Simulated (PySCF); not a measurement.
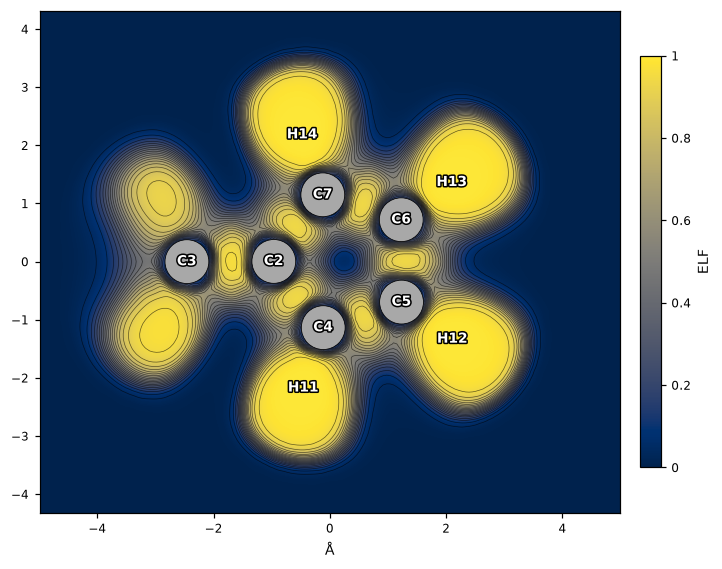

Figure. C$_{6}$H$_{7}$Cl$_{3}$Hf (Hf(C5H4Me)Cl3). ELF on the plane of atoms C4, C5 and H12. Grey discs cover the atomic cores.

Geometry: PBE0-D3(BJ)/def2-SVP; core potentials replace the inner electrons of Hf.

Theory: B3LYP/def2-SVPD, SCF density, gas phase, scalar-relativistic core potentials on the heavy atoms in PySCF.

```yaml
atoms:
  - { symbol: Hf, position_ang: [-0.2706, -0.5002, -1.4992] }
  - { symbol: C, position_ang: [0.3391, 0.5359, 0.6919] }
  - { symbol: C, position_ang: [1.2078, 1.7525, 0.7087] }
  - { symbol: C, position_ang: [-1.0806, 0.5093, 0.6226] }
  - { symbol: C, position_ang: [-1.5088, -0.8412, 0.6237] }
  - { symbol: C, position_ang: [-0.3568, -1.6626, 0.6986] }
  - { symbol: C, position_ang: [0.7775, -0.8163, 0.7383] }
  - { symbol: H, position_ang: [2.1755, 1.5576, 0.2255] }
  - { symbol: H, position_ang: [1.4041, 2.0688, 1.7457] }
  - { symbol: H, position_ang: [0.7275, 2.5931, 0.1881] }
  - { symbol: H, position_ang: [-1.7270, 1.3837, 0.5581] }
  - { symbol: H, position_ang: [-2.5393, -1.1892, 0.5554] }
  - { symbol: H, position_ang: [-0.3473, -2.7520, 0.7011] }
  - { symbol: H, position_ang: [1.8172, -1.1392, 0.7812] }
  - { symbol: Cl, position_ang: [1.9519, -0.4915, -2.2957] }
  - { symbol: Cl, position_ang: [-1.2948, 1.3694, -2.5092] }
  - { symbol: Cl, position_ang: [-1.3038, -2.3788, -2.4746] }
```

> Describe what can be read from this map.

- The section cuts through C and H sites.
- C–C (1.42 Å): the ELF peaks at about 0.95 between the atoms; localised, covalent bonding.
- C–H (1.09 Å): the ELF climbs to about 1 towards the hydrogen, as it does in any bond to H; an ordinary covalent bond to hydrogen.
- C–C (1.49 Å): the ELF peaks at about 0.95 between the atoms, as expected for a covalent bond.

Cost: the TDDFT B3LYP/def2-SVPD run behind this (17 atoms in its input) needed 3.4 min (wall time) on one thread of Arm Neoverse N1, with a peak memory of 1.5 GiB. The host was shared with other jobs.
